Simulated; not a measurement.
## Geometry relaxation, with input and output: FeSi (part 1 of 3)

- system: FeSi (Fm-3m, 2 atoms in the cell)
- method: DFT, LDA, PAW with the program's default frozen-core files, scalar-relativistic, spin-polarised

The structure was built on a prototype by a generator; it need not be a known phase. It belongs to a series of runs on one base structure; here: cell relaxed at zero pressure. Figures and captions count atoms from 1; the log counts them from 0 in places.

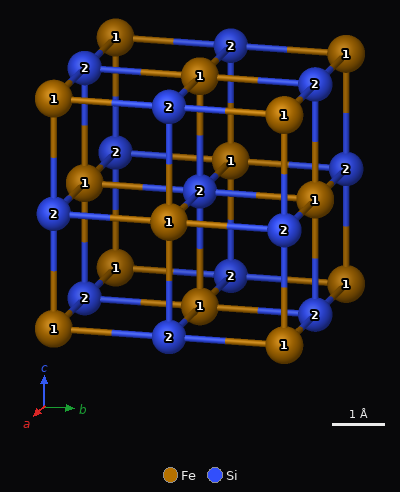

*The starting structure (ball-and-stick view of the cell 4 times as large as that of the calculation, set on its symmetry axes, seen slightly off an axis; atoms are numbered from 1 in the order of the input).*

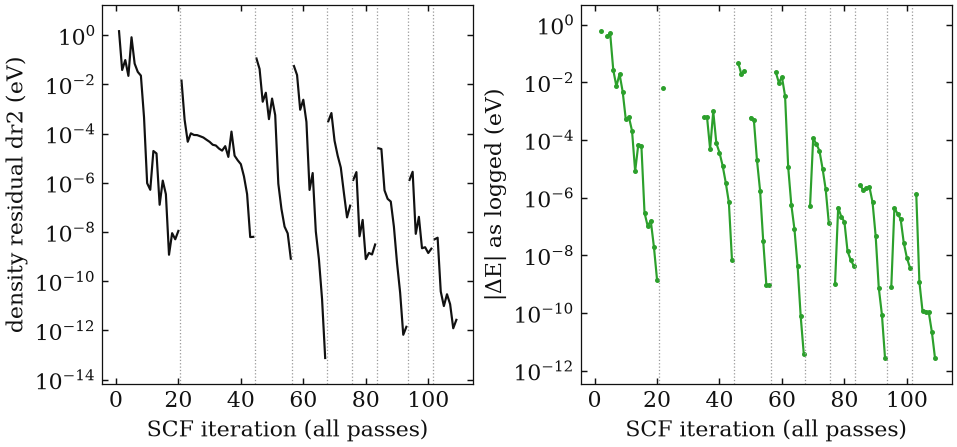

*Convergence of the self-consistent field: density residual dr2 and size of the energy change against the SCF iteration. The dotted lines part the SCF passes of the relaxation: geometry steps, rejected trials and re-solves on a re-selected basis.*

The 9 passes take 8 to 24 iterations each, 109 in all.

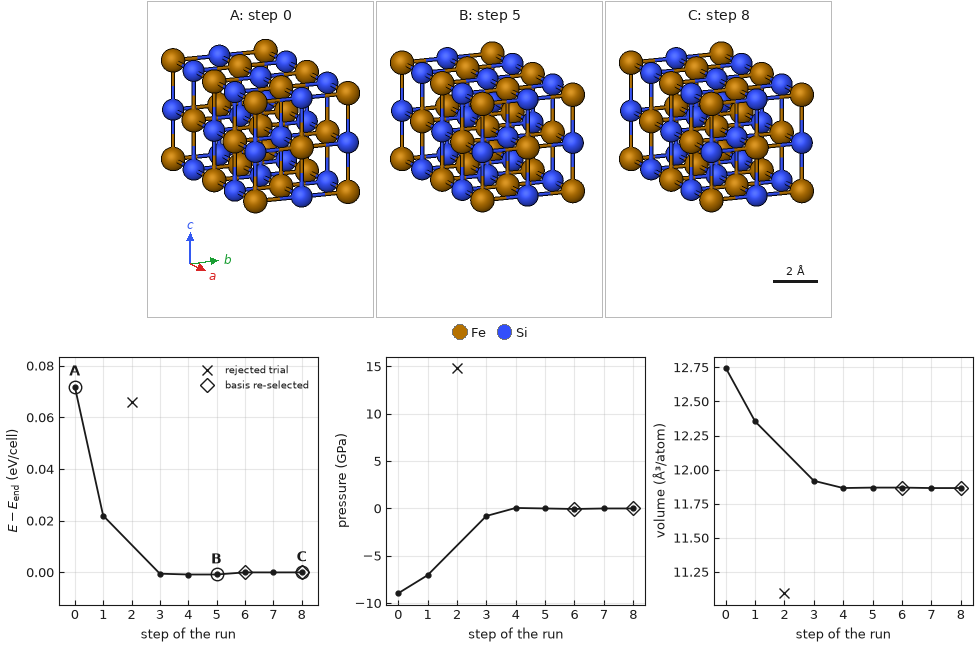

*Frames of the relaxation (ball-and-stick view of the cell 4 times as large as that of the calculation, set on its symmetry axes, repeated 2 × 1 × 1, seen slightly off an axis) above the curves, on which the letters mark them (the first geometry is step 0 here and step 1 in the log).*

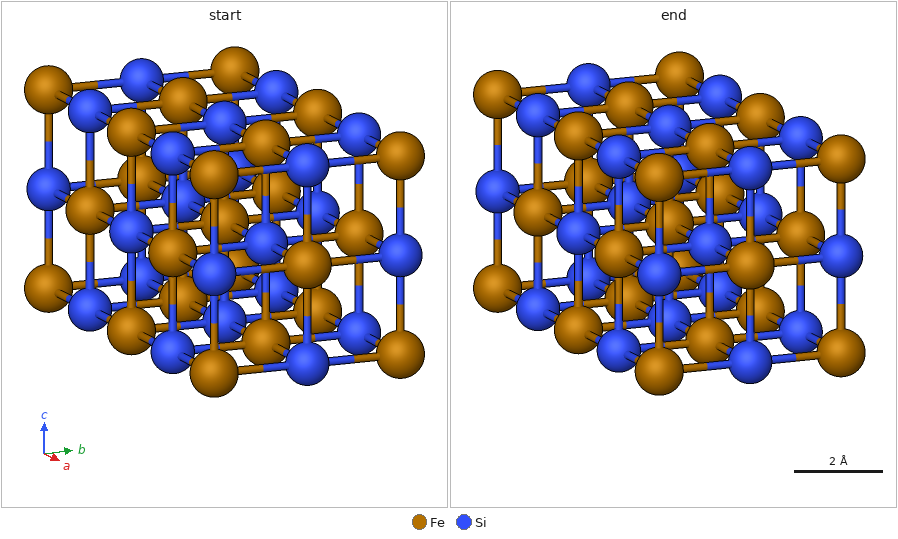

*Before (left) and after (right) the relaxation, at one scale (ball-and-stick view of the cell 4 times as large as that of the calculation, set on its symmetry axes, repeated 2 × 1 × 1, seen slightly off an axis).*

The atoms keep their places relative to the cell (all moves are under 0.005 Å). Cell: a = b = c 4.672 → 4.562 Å (−2.4 %). Volume −6.9 %. Among the contacts that change: Fe1–Si2 2.336 → 2.281 Å. The space group stays Fm-3m (No. 225). After 6 geometry steps the energy has fallen by 72.0 meV per cell of the calculation. All forces vanish by symmetry, so only the cell relaxes. Pressure: −8.96 GPa at the start and 0.00 GPa at the end. The line search rejected the trial step at point 2 (counted from 0) and went back. The basis was re-selected once at an unchanged geometry, which shifts the energy a little without any move. The energy change given includes the shifts at the re-selections in mid-walk, which come without any move. A last SCF at the same geometry on a re-selected plane-wave basis shifts the energy by +0.0 meV per cell of the calculation. (Atoms are counted from 1 in the order of the input.)

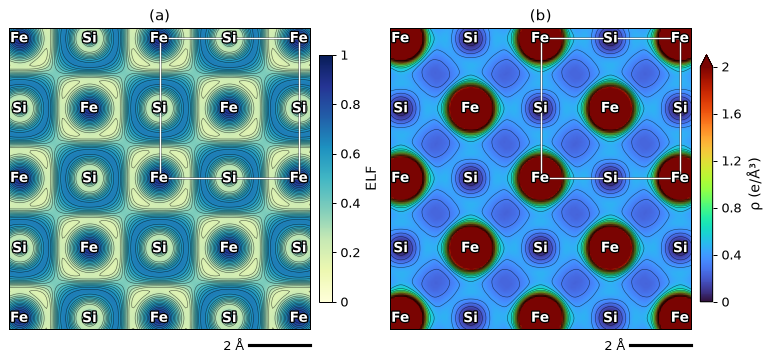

*(a) ELF; (b) valence electron density on the (001) plane of the conventional cell.*

Fe–Si (2.28 Å): the density is about 0.48 e/Å³ at the midpoint; the ELF is about 0.40 at the midpoint. Away from the nuclei the density in this plane falls to 0.23 e/Å³ at its lowest. The strong features right at Fe lie inside the PAW spheres (semicore, d or f shells) and say nothing about bonding. Core electrons are frozen (PAW), so the fields are smoothed inside the atomic spheres.

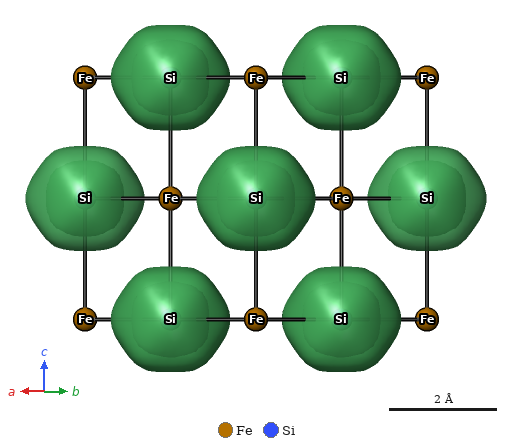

*Isosurface of the ELF at 0.6 (green), seen along [110]. Core shells and regions of very low density are left out. Sticks mark near contacts. The outline is the cell set on symmetry axes.*

Profiles from the grid: Fe–Si (2.28 Å): the ELF is about 0.40 at the midpoint.

The input that produced these results follows, with the program's output.

### Input
```yaml
crystal:
  lattice:
    - [0.0, 2.3359840432, 2.3359840432]
    - [2.3359840432, 0.0, 2.3359840432]
    - [2.3359840432, 2.3359840432, 0.0]
  atoms:
    - { symbol: Fe, position: [0.0, 0.0, 0.0], spin: 2.5 }
    - { symbol: Si, position: [0.5, 0.5, 0.5] }
magnetization:
  spin_polarized: true
kpoints:
  mp_grid: { grid: [15, 15, 15] }
scf:
  occupations: { method: fermi_dirac, width: 0.08 }
hamiltonian:
  xc: lda
  pseudopotentials: { kind: paw }
output:
  forces: true
  stress: true
  write_density: true
  write_potential: true
  elf: true
  volumetric_format: npy
relax:
  f_tol: 0.005
  max_steps: 40
  cell: {}
```

Launch command:
```bash
dft run input.yaml --threads 2 --pin off --max-ram 7168MiB --backend cpu --events-out ev --progress --plain --runs-dir out
```

### What the program printed
```
Engine: dft, x86_64-unknown-linux-gnu
Pseudopotentials: kind: paw
Pseudopotential: Fe, paw, valence charge 16, recommended cutoff 420 eV (normal), Fe.paw
Pseudopotential: Si, paw, valence charge 4, recommended cutoff 420 eV (normal), Si.paw
Functional definition: SPW92
  exchange = slater_x
  correlation = pw_c
Crystal: 2 atoms, lattice volume = 25.494 Å³
Basis set: ecut = 420 eV, 531 PW (Γ)
Bands: 16, of which v1, the nominal top of the filled ones, is band 10 counted from 1 (9 counted from 0)
Symmetry: 48 space group operations
Space group: Fm-3m (ITA 225), of the structure as read, at distance tolerance 2.9e-5 Å
Magnetic group: BNS 225.116 (UNI 1618), of the structure as read, at distance tolerance 2.9e-5 Å
k-points: 120 of 3375
Non-local potential: Fe, projectors of the file, l = 0: 3, l = 1: 2, l = 2: 3, l = 3: 1
Non-local potential: Si, projectors of the file, l = 0: 2, l = 1: 2, l = 2: 2
PAW form: soft (Blöchl's): semilocal exchange-correlation on the pseudo side does not see the compensation charge
PAW frozen core: Fe, regenerated for the run's functional, and the local potential with it (the file was generated under x = pbe(κ = 0.804, μ = 0.2195149727645171), c = pbe(β = 0.06672455060314922))
PAW frozen core: Si, regenerated for the run's functional, and the local potential with it (the file was generated under x = pbe(κ = 0.804, μ = 0.2195149727645171), c = pbe(β = 0.06672455060314922))
PAW one-centre angular grid: Fe, 590 points (default); XC on 64 Gauss nodes
PAW one-centre angular grid: Si, 110 points (default); XC on 64 Gauss nodes
Initial density: superposition of atomic densities (chi_scale 0.1, normalization cell)
Starting moments: Σ|m| = 2.5 μB on 1 of 2 sites
Initial wavefunctions: pseudopotential atomic-orbital guess
Functional: x = slater, c = lda
SCF iter   1: F=—  HF=-5027.587302 eV  |F-HF|=—  |Δ(HF+E_count)|=         —  Δρ=5.01e-2 (↑5.01e-2 ↓4.59e-2)  dr2=1.45e0  dr2_m=4.65e-2  M=2.215 μB ∫|m|=2.407 μB  β_m=0.30  ethr=3.10e-3  ⟨swp⟩=4.9  Hψ=18946  notcnv=0
Mixer restart at iter 1: flushing history
preconditioner: auto → none  [metal: Δε(μ)=0.014 eV  Ē_g=9.381 eV  σ=0.080 eV  W_gap=0.04  n_scr=8 (ndim 8)  ℏωp=25.5 eV  f_vac=0.000  D(μ)=1.92/eV (n_scr^D=14)  sad-step TF]
SCF iter   2: F=—  HF=-5026.994425 eV  |F-HF|=—  |Δ(HF+E_count)|=   5.93e-1  Δρ=1.33e-2 (↑1.31e-2 ↓1.33e-2)  dr2=3.84e-2  dr2_m=2.48e-2  M=2.147 μB ∫|m|=2.357 μB  β_m=0.32  ethr=3.10e-3  ⟨swp⟩=2.4  Hψ=8029  notcnv=0  defer=119
SCF iter   3: F=—  HF=-5027.399591 eV  |F-HF|=—  |Δ(HF+E_count)|=         —  Δρ=4.76e-2 (↑3.52e-2 ↓4.76e-2)  dr2=9.71e-2  dr2_m=3.91e-1  M=1.678 μB ∫|m|=1.867 μB  β_m=0.32  ethr=1.92e-4  ⟨swp⟩=2.4  Hψ=6137  notcnv=0  defer=120
Mixer restart at iter 3: flushing history
SCF iter   4: F=—  HF=-5027.797729 eV  |F-HF|=—  |Δ(HF+E_count)|=   3.98e-1  Δρ=3.90e-2 (↑3.86e-2 ↓3.90e-2)  dr2=2.21e-2  dr2_m=3.46e-1  M=1.546 μB ∫|m|=1.742 μB  β_m=0.62  ethr=1.92e-4  ⟨swp⟩=2.1  Hψ=7320  notcnv=0  defer=120
SCF iter   5: F=—  HF=-5028.293167 eV  |F-HF|=—  |Δ(HF+E_count)|=   4.95e-1  Δρ=5.54e-2 (↑9.71e-3 ↓5.54e-2)  dr2=8.21e-1  dr2_m=1.47e-1  M=1.150 μB ∫|m|=1.346 μB  β_m=0.27  ethr=1.10e-4  ⟨swp⟩=2.0  Hψ=9188  notcnv=0  defer=140
SCF iter   6: F=—  HF=-5028.266802 eV  |F-HF|=—  |Δ(HF+E_count)|=   2.64e-2  Δρ=2.26e-2 (↑2.26e-2 ↓6.57e-3)  dr2=6.95e-2  dr2_m=4.42e-2  M=0.856 μB ∫|m|=1.046 μB  β_m=0.50  ethr=1.10e-4  ⟨swp⟩=3.7  Hψ=10531  notcnv=0  defer=141
SCF iter   7: F=—  HF=-5028.274043 eV  |F-HF|=—  |Δ(HF+E_count)|=   7.24e-3  Δρ=1.16e-2 (↑1.16e-2 ↓2.25e-3)  dr2=3.21e-2  dr2_m=8.70e-3  M=0.726 μB ∫|m|=0.890 μB  β_m=0.75  ethr=1.10e-4  ⟨swp⟩=2.7  Hψ=8393  notcnv=0  defer=153
SCF iter   8: F=—  HF=-5028.293413 eV  |F-HF|=—  |Δ(HF+E_count)|=   1.94e-2  Δρ=6.24e-3 (↑6.24e-3 ↓3.88e-3)  dr2=2.26e-2  dr2_m=4.09e-4  M=0.610 μB ∫|m|=0.748 μB  β_m=0.87  ethr=1.10e-4  ⟨swp⟩=1.6  Hψ=4911  notcnv=0  defer=154
SCF iter   9: F=—  HF=-5028.298183 eV  |F-HF|=—  |Δ(HF+E_count)|=   4.77e-3  Δρ=9.10e-4 (↑4.86e-4 ↓9.10e-4)  dr2=4.62e-4  dr2_m=1.74e-5  M=0.579 μB ∫|m|=0.706 μB  β_m=0.88  ethr=1.10e-4  ⟨swp⟩=2.2  Hψ=6003  notcnv=0  defer=155
SCF iter  10: F=—  HF=-5028.298702 eV  |F-HF|=—  |Δ(HF+E_count)|=   5.19e-4  Δρ=2.86e-3 (↑2.84e-3 ↓2.86e-3)  dr2=9.60e-7  dr2_m=1.90e-3  M=0.618 μB ∫|m|=0.747 μB  β_m=0.88  ethr=2.31e-6  ⟨swp⟩=2.1  Hψ=5860  notcnv=0  defer=155
SCF iter  11: F=—  HF=-5028.299321 eV  |F-HF|=—  |Δ(HF+E_count)|=   6.20e-4  Δρ=4.42e-3 (↑4.42e-3 ↓4.39e-3)  dr2=5.16e-7  dr2_m=4.53e-3  M=0.691 μB ∫|m|=0.828 μB  β_m=0.88  ethr=4.80e-9  ⟨swp⟩=3.2  Hψ=8065  notcnv=0  defer=155
SCF iter  12: F=-5028.299068 eV  HF=-5028.299528 eV  |F-HF|=4.61e-4  |Δ(HF+E_count)|=   2.07e-4  Δρ=4.37e-3 (↑4.14e-3 ↓4.37e-3)  dr2=1.95e-5  dr2_m=4.23e-3  M=0.747 μB ∫|m|=0.891 μB  β_m=0.21  ethr=2.58e-9  ⟨swp⟩=3.5  Hψ=8948  notcnv=0  defer=155
SCF iter  13: F=-5028.299485 eV  HF=-5028.299520 eV  |F-HF|=3.48e-5  |Δ(HF+E_count)|=   8.19e-6  Δρ=1.53e-3 (↑1.32e-3 ↓1.53e-3)  dr2=1.55e-5  dr2_m=4.76e-4  M=0.843 μB ∫|m|=1.000 μB  β_m=0.62  ethr=2.58e-9  ⟨swp⟩=3.9  Hψ=9971  notcnv=0  defer=155
SCF iter  14: F=-5028.299506 eV  HF=-5028.299589 eV  |F-HF|=8.23e-5  |Δ(HF+E_count)|=   6.86e-5  Δρ=1.62e-3 (↑1.62e-3 ↓1.62e-3)  dr2=1.27e-7  dr2_m=6.15e-4  M=0.893 μB ∫|m|=1.058 μB  β_m=0.67  ethr=2.58e-9  ⟨swp⟩=3.8  Hψ=10231  notcnv=0  defer=154
SCF iter  15: F=-5028.299526 eV  HF=-5028.299528 eV  |F-HF|=1.28e-6  |Δ(HF+E_count)|=   6.11e-5  Δρ=1.09e-4 (↑4.03e-5 ↓1.09e-4)  dr2=1.22e-6  dr2_m=1.28e-6  M=0.870 μB ∫|m|=1.031 μB  β_m=0.78  ethr=6.34e-10  ⟨swp⟩=4.4  Hψ=10465  notcnv=0  defer=154
SCF iter  16: F=-5028.299527 eV  HF=-5028.299528 eV  |F-HF|=6.19e-7  |Δ(HF+E_count)|=   2.99e-7  Δρ=1.29e-4 (↑9.26e-5 ↓1.29e-4)  dr2=3.42e-7  dr2_m=2.85e-6  M=0.874 μB ∫|m|=1.036 μB  β_m=0.89  ethr=6.34e-10  ⟨swp⟩=2.5  Hψ=6851  notcnv=0  defer=154
SCF iter  17: F=-5028.299528 eV  HF=-5028.299528 eV  |F-HF|=2.74e-7  |Δ(HF+E_count)|=   1.04e-7  Δρ=1.01e-4 (↑1.01e-4 ↓9.94e-5)  dr2=1.18e-9  dr2_m=2.34e-6  M=0.871 μB ∫|m|=1.032 μB  β_m=0.88  ethr=6.34e-10  ⟨swp⟩=2.6  Hψ=6895  notcnv=0  defer=154
SCF iter  18: F=-5028.299528 eV  HF=-5028.299528 eV  |F-HF|=3.27e-8  |Δ(HF+E_count)|=   1.57e-7  Δρ=3.19e-5 (↑3.19e-5 ↓2.52e-5)  dr2=8.91e-9  dr2_m=1.90e-7  M=0.872 μB ∫|m|=1.033 μB  β_m=0.94  ethr=5.90e-12  ⟨swp⟩=3.1  Hψ=8048  notcnv=0  defer=154
SCF iter  19: F=-5028.299528 eV  HF=-5028.299528 eV  |F-HF|=2.82e-9  |Δ(HF+E_count)|=   1.99e-8  Δρ=4.17e-6 (↑4.17e-6 ↓5.72e-7)  dr2=5.02e-9  dr2_m=8.84e-10  M=0.872 μB ∫|m|=1.034 μB  β_m=0.97  ethr=5.90e-12  ⟨swp⟩=2.9  Hψ=7109  notcnv=0  defer=154
SCF iter  20: F=-5028.299528 eV  HF=-5028.299528 eV  |F-HF|=1.05e-8  |Δ(HF+E_count)|=   1.44e-9  Δρ=4.02e-6 (↑2.87e-6 ↓4.02e-6)  dr2=1.10e-8  dr2_m=9.21e-11  M=0.872 μB ∫|m|=1.034 μB  ethr=5.90e-12  ⟨swp⟩=4.2  Hψ=15848  notcnv=0
at 2 of the mixer's solves, the last at iteration 12, it left a direction of its history that read negative out of its fit and stepped the other way along it
SCF 1 converged in 20 iterations: F = -5028.299528 eV  dr2 = 1.10e-8
  greatest PAW one-centre occupation: 1.003 electrons in one spin orbital (limit 2), on the Fe atom at site 0 (counted from 0), in its partial waves of l = 1
relax step   1: F+E_penalty+E_count = -5028.29952770 eV  Δ(F+E_penalty+E_count) = +0.000e0 eV  max|allowed force component| = 1.643e-31 eV/Å  Δτ_max = 0.0000 Å  P = -8.961 GPa  Ω = 25.494 Å³  (20 SCF iters, dr2 threshold 1.00e-7 eV, accepted)
Crystal: 2 atoms, lattice volume = 24.709 Å³
Initial density: handed on by an earlier stage of this run
Starting moments: Σ|m| = 2.5 μB on 1 of 2 sites; this step starts from the density that it was given
Initial wavefunctions: those handed on with the density
iter 1 solved again at ethr=7.07e-5 eV; its pass at ethr=3.10e-3 eV (dr2=1.41e-2 eV) is discarded
```

The run behind this (2 atoms in its input) took 28 s (wall time) on 2 threads of AMD EPYC 9R14 (Zen 4), with a peak memory of 0.47 GiB. The host was shared, so the time is rough. The program was a development build.
